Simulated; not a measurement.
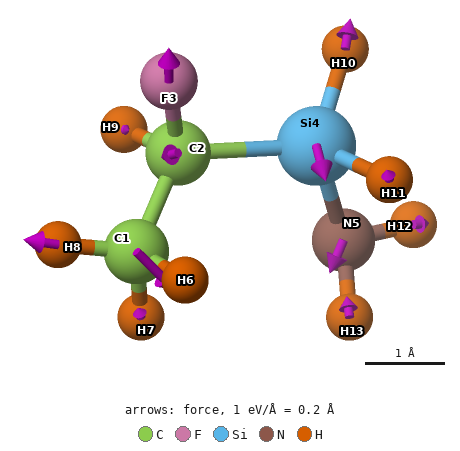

Starting geometry of C2H8FNSi (coarse preliminary run) with the computed forces as purple arrows. The picture is a ball-and-stick view, seen from a free direction.

The start comes from a force field.

These are results of an electronic-structure code, RKS PBE-D4/def2-SVP, not measurements. Settings: force threshold 0.03 eV/Å; at most 200 steps.

Is this structure relaxed? If not, where do the atoms go?

It isn't relaxed: the largest force vector, on C1, is 3.96 eV/Å. The final displacements follow the starting forces only in part (cosine between the two patterns 0.31). H11 moves most after the best rigid fit: 0.34 Å. By element the largest moves are H 0.34 Å, Si 0.14 Å, F 0.11 Å, N 0.09 Å, C 0.08 Å. Among the contacts that change: Si4–H10 1.403 → 1.503 Å, C1–H8 1.045 → 1.110 Å, C2–F3 1.355 → 1.412 Å, C2–Si4 1.874 → 1.917 Å. Bond angles that change, for instance: N5–Si4–H11 100.4° → 115.6°, Si4–N5–H12 108.7° → 117.6°, C1–C2–Si4 120.6° → 114.5°. The energy falls by 0.656 eV in 7 accepted moves (9 points after the start). Largest force component: 3 eV/Å at the start, 0.011 eV/Å at the end. The line search rejected the trial steps at points 3, 5 of the run, counted from 0. Cost: 15 s on 4 threads of Arm Neoverse V1 (shared host).
